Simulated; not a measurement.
## Single-point calculation of Sb3AuSi6

The run: single-point calculation of Sb3AuSi6 (10 atoms in the cell). Method and program: DFT PBE, scalar-relativistic, plane waves, PAW, no spin polarisation.

The structure was made by a generator, so it may or may not be a known phase.

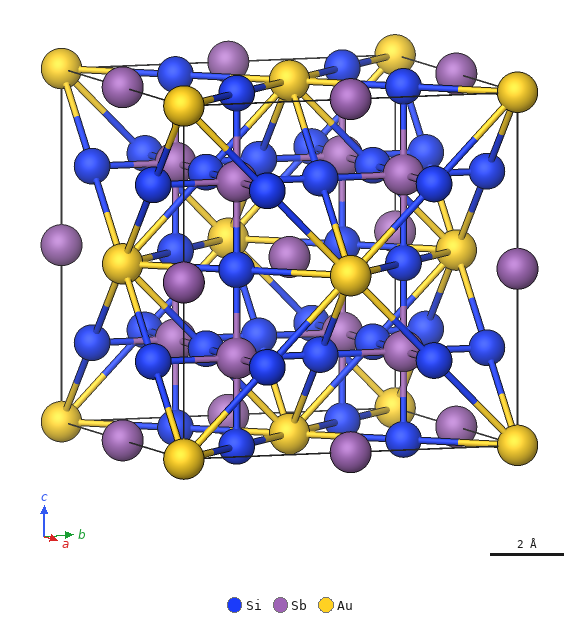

Figure 1. The structure (ball-and-stick view of the cell 4 times as large as that of the calculation, set on its symmetry axes, seen slightly off an axis). An atom can appear more than once, as a periodic image.

**Input file**
```yaml
crystal:
  lattice:
    - [0.0, 4.92364705, 4.92364705]
    - [4.92364705, 0.0, 4.92364705]
    - [4.92364705, 4.92364705, 0.0]
  atoms:
    - { symbol: Si, position: [0.5, 0.0, 0.0] }
    - { symbol: Si, position: [0.0, 0.5, 0.5] }
    - { symbol: Si, position: [0.0, 0.5, 0.0] }
    - { symbol: Si, position: [0.5, 0.0, 0.5] }
    - { symbol: Si, position: [0.0, 0.0, 0.5] }
    - { symbol: Si, position: [0.5, 0.5, 0.0] }
    - { symbol: Sb, position: [0.25, 0.25, 0.25] }
    - { symbol: Sb, position: [0.75, 0.75, 0.75] }
    - { symbol: Sb, position: [0.5, 0.5, 0.5] }
    - { symbol: Au, position: [0.0, 0.0, 0.0] }
basis:
  ecutwfc: 420
kpoints:
  mp_grid: { grid: [4, 4, 4] }
hamiltonian:
  xc: pbe
scf:
  occupations: { method: gaussian, width: 0.1 }
  lower_state_search: "off"
output:
  forces: true
  stress: true
  eigenvalues: true
```

Hardware: 1 thread of Intel Xeon @ 2.80GHz (Skylake/Cascade Lake), 24 GiB of memory available, shared host.

Command:
```bash
dft run input.yaml --threads 1 --pin off --max-ram 2560MiB --backend cpu --events-out ev --progress --plain --runs-dir out
```

**Log**
```
Engine: dft, x86_64-unknown-linux-gnu
Pseudopotentials: kind: paw
Pseudopotential: Si, paw, valence charge 4, recommended cutoff 420 eV (normal), Si.paw
Pseudopotential: Sb, paw, valence charge 15, recommended cutoff 420 eV (normal), Sb.paw
Pseudopotential: Au, paw, valence charge 19, recommended cutoff 420 eV (normal), Au.paw
Functional definition: PBE
  parameter kappa = 0.804
  parameter beta = 0.06672455060314922
  exchange = pbe_x(kappa = kappa, mu = beta*pi^2/3)
  correlation = pbe_c(beta = beta)
Crystal: 10 atoms, lattice volume = 238.721 Å³
Basis set: ecut = 420 eV, 4645 PW (Γ), exchange–correlation on 96×96×96 points (8 copies of the dense FFT grid, shifted against one another)
Bands: 54, of which v1, the nominal top of the filled ones, is band 44 counted from 1 (43 counted from 0)
Symmetry: 48 space group operations
Space group: Fm-3m (ITA 225), of the structure as read, at distance tolerance 6.2e-5 Å
k-points: 8 of 64
Non-local potential: Si, projectors of the file, l = 0: 2, l = 1: 2, l = 2: 2
Non-local potential: Sb, projectors of the file, l = 0: 2, l = 1: 2, l = 2: 2, l = 3: 2
Non-local potential: Au, projectors of the file, l = 0: 3, l = 1: 2, l = 2: 2, l = 3: 1
PAW form: soft (Blöchl's): semilocal exchange-correlation on the pseudo side does not see the compensation charge
PAW one-centre angular grid: Si, 110 points (default); XC on 64 Gauss nodes
PAW one-centre angular grid: Sb, 590 points (default); XC on 64 Gauss nodes
PAW one-centre angular grid: Au, 590 points (default); XC on 64 Gauss nodes
Initial density: superposition of atomic densities (neutral atoms: chi_scale 0, normalization atom), corrected by the library's trained network
Initial wavefunctions: pseudopotential atomic-orbital guess
Functional: x = pbe(κ = 0.804, μ = 0.2195149727645171), c = pbe(β = 0.06672455060314922)
SCF iter   1: F=—  HF=-36403.712238 eV  |F-HF|=—  |Δ(HF+E_count)|=         —  Δρ=4.50e-3  dr2=1.09e-1  ethr=1.77e-3  ⟨swp⟩=8.8  Hψ=1980  notcnv=0
preconditioner: auto → Kerker (q_TF=auto, 2.310 Å⁻¹)  [metal: Δε(μ)=0.037 eV  Ē_g=6.276 eV  σ=0.100 eV  W_gap=0.20  n_scr=58 (ndim 8)  ℏωp=17.0 eV  f_vac=0.000  D(μ)=6.30/eV (n_scr^D=50)]
SCF iter   2: F=—  HF=-36403.697143 eV  |F-HF|=—  |Δ(HF+E_count)|=   1.51e-2  Δρ=2.52e-3  dr2=3.39e-2  ethr=1.24e-4  ⟨swp⟩=1.0  Hψ=504  notcnv=0
SCF iter   3: F=—  HF=-36403.690108 eV  |F-HF|=—  |Δ(HF+E_count)|=   7.04e-3  Δρ=7.70e-4  dr2=2.94e-3  ethr=3.85e-5  ⟨swp⟩=2.0  Hψ=525  notcnv=0
SCF iter   4: F=—  HF=-36403.689581 eV  |F-HF|=—  |Δ(HF+E_count)|=   5.27e-4  Δρ=2.32e-4  dr2=1.95e-4  ethr=3.34e-6  ⟨swp⟩=2.1  Hψ=589  notcnv=0
SCF iter   5: F=—  HF=-36403.689584 eV  |F-HF|=—  |Δ(HF+E_count)|=   2.68e-6  Δρ=8.20e-5  dr2=2.88e-5  ethr=2.21e-7  ⟨swp⟩=2.0  Hψ=584  notcnv=0
SCF iter   6: F=—  HF=-36403.689482 eV  |F-HF|=—  |Δ(HF+E_count)|=   1.02e-4  Δρ=2.39e-5  dr2=2.13e-6  ethr=3.28e-8  ⟨swp⟩=2.0  Hψ=666  notcnv=0
SCF iter   7: F=—  HF=-36403.689482 eV  |F-HF|=—  |Δ(HF+E_count)|=   1.48e-7  Δρ=9.43e-6  dr2=3.35e-7  ethr=2.42e-9  ⟨swp⟩=2.0  Hψ=655  notcnv=0
SCF iter   8: F=-36403.689482 eV  HF=-36403.689482 eV  |F-HF|=3.77e-9  |Δ(HF+E_count)|=   6.34e-8  Δρ=2.19e-6  dr2=1.73e-8  ethr=1.14e-10  ⟨swp⟩=10.4  Hψ=1838  notcnv=0
SCF 1 converged in 8 iterations: F = -36403.689482 eV  dr2 = 1.73e-8
  greatest PAW one-centre occupation: 1.000 electrons in one spin orbital (limit 2), on the Au atom at site 9 (counted from 0), in its partial waves of l = 0
SCF converged after 8 iterations
Free energy (F): -36403.689482 eV
Harris-Foulkes:  -36403.689482 eV  (|F-HF|=3.77e-9)
Internal energy: -36403.661188 eV  (E = F + TS)
E sigma→0 (E₀):  -36403.675335 eV
Entropy (-TS):   -0.028295 eV (-2.829 meV/atom)
Fermi energy:    8.207184 eV
--- Per-component energies (eV) ---
  E_band       = -939.100983
  E_kinetic    = 1457.574424
  E_local      = -8715.474957  (includes V_loc(G=0)·N_el)
  E_nonlocal   = 1327.152800
  E_hartree    = 3846.570921
  E_xc         = -969.287124
  E_vxc        = -836.842530  (∫ρ·V_xc dr)
  E_paw        = -26510.563332  (= ΣΔE_a)
  E_vpaw       = -1864.659346  (= ΣTr[D̂ρ^β])
  E_aug_tail   = 0.001499  (compensation charges beyond the density's cutoff)
  E_ewald      = -6839.635419
  E_smearing   = -0.028295  (= −TS)
  E_closure    = -0.000000  (closes the sum)
  Σ components = -36403.689482   (vs F -36403.689482, Δ=0.00e0)
--- Forces (eV/Å), atoms counted from 1 ---
  atom   1  Si     0.00000000     0.00000000    -0.00000000
  atom   2  Si     0.00000000     0.00000000    -0.00000000
  atom   3  Si    -0.00000000    -0.00000000     0.00000000
  atom   4  Si    -0.00000000    -0.00000000    -0.00000000
  atom   5  Si    -0.00000000    -0.00000000    -0.00000000
  atom   6  Si    -0.00000000    -0.00000000     0.00000000
  atom   7  Sb     0.00000000     0.00000000    -0.00000000
  atom   8  Sb    -0.00000000    -0.00000000    -0.00000000
  atom   9  Sb     0.00000000     0.00000000     0.00000000
  atom  10  Au    -0.00000000     0.00000000     0.00000000
  max |Σ_I F_I| component: 5.78e-18 eV/Å
--- Stress (GPa, compression-positive) ---
        6.954784       0.000000       0.000000
        0.000000       6.954784       0.000000
        0.000000       0.000000       6.954784
  P = ⅓ Tr σ = 6.9548 GPa (69.548 kbar)
--- Band table (eV; the first three rows and the last of 8) ---
  k-point 0: bands = ["-96.3584", "-47.7889", "-47.7889", "-47.7889", "-21.4078", "-21.4078", "-21.4019", "-21.4019", "-21.3147", "-21.3147", "-21.3147", "-21.3144", "-21.3144", "-21.3144", "-20.7268", "-20.7268", "-20.7268", "-20.7268", "-20.7268", "-5.0447", "-3.5537", "-0.4175", "-0.4175", "-0.4175", "-0.3097", "2.1139", "2.1139", "2.4232", "2.4232", "2.4232", "4.4379", "4.5105", "4.5105", "4.5105", "5.2921", "5.2921", "5.2921", "5.3710", "5.3710", "8.1705", "8.1705", "8.1705", "8.2464", "9.1917", "9.1917", "9.1917", "9.5756", "9.5756", "10.7140", "10.7140", "10.7140", "11.5953", "11.5953", "11.5953"]
  k-point 1: bands = ["-96.3584", "-47.7889", "-47.7889", "-47.7889", "-21.4069", "-21.4069", "-21.4028", "-21.4028", "-21.3146", "-21.3146", "-21.3146", "-21.3144", "-21.3144", "-21.3144", "-20.7268", "-20.7268", "-20.7268", "-20.7268", "-20.7268", "-4.8724", "-3.8459", "-0.5918", "-0.2656", "-0.2656", "0.0297", "1.0449", "1.0449", "2.0606", "3.8516", "3.8516", "4.5814", "4.6931", "4.6931", "5.1094", "5.3206", "5.3206", "5.4496", "5.4496", "6.2486", "6.5105", "7.6156", "7.6156", "7.9077", "7.9077", "9.0248", "9.0248", "9.2251", "9.4169", "9.7832", "10.6726", "10.9061", "10.9061", "11.0105", "11.6150"]
  k-point 2: bands = ["-96.3584", "-47.7889", "-47.7889", "-47.7889", "-21.4048", "-21.4048", "-21.4048", "-21.4048", "-21.3145", "-21.3145", "-21.3145", "-21.3145", "-21.3145", "-21.3145", "-20.7268", "-20.7268", "-20.7268", "-20.7268", "-20.7268", "-4.4195", "-4.4017", "-0.8042", "0.1721", "0.1721", "0.2502", "0.2502", "0.6617", "1.4654", "4.8196", "4.8196", "4.8601", "5.2623", "5.2623", "5.5715", "5.6114", "5.6114", "5.8005", "5.8005", "6.2114", "6.2114", "6.5051", "6.5051", "6.7061", "6.9427", "8.2423", "8.7443", "9.7517", "9.7517", "9.8742", "9.8742", "9.9850", "10.1637", "10.7377", "11.6087"]
  k-point 7: bands = ["-96.3584", "-47.7889", "-47.7889", "-47.7889", "-21.4065", "-21.4065", "-21.4032", "-21.4032", "-21.3146", "-21.3146", "-21.3145", "-21.3145", "-21.3144", "-21.3144", "-20.7268", "-20.7268", "-20.7268", "-20.7268", "-20.7268", "-4.3512", "-4.3512", "-1.4402", "-0.7853", "0.3588", "0.3588", "0.4661", "2.8601", "2.8987", "3.0465", "3.0465", "4.5437", "5.0827", "5.1059", "5.1059", "5.1263", "5.2718", "6.2990", "6.2990", "6.4897", "6.7784", "6.7784", "6.8955", "8.1797", "8.2745", "8.2745", "8.3397", "8.9712", "9.5137", "9.7719", "9.7719", "9.7830", "9.7951", "10.2233", "10.8847"]
```

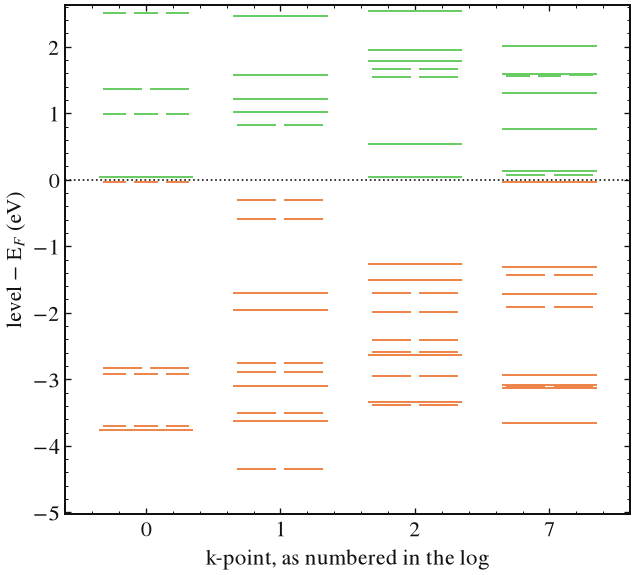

Figure 2. Kohn–Sham levels near the Fermi level (dotted) at the few k-points that the log prints; levels within 0.02 eV of each other stand side by side. The system is metallic on the full mesh.

**Results in brief**

| quantity | value |
| --- | --- |
| outcome | converged |
| space group (tolerance 0.01 Å) | Fm-3m (225) |
| electrons treated | 88 |
| free energy | −36403.6895 eV |
| Fermi energy | 8.207 eV |
| gap on the k-point mesh | none (metallic) |
| pressure | 6.95 GPa |
| largest force (length of the vector) | under 0.001 eV/Å |
| wall time | 5.4 s |
| peak memory | 0.57 GiB |

**Remarks**

Spin–orbit coupling is left out, which matters for Au. The cell is under a pressure of 7.0 GPa at this level, so it is not at its equilibrium volume.
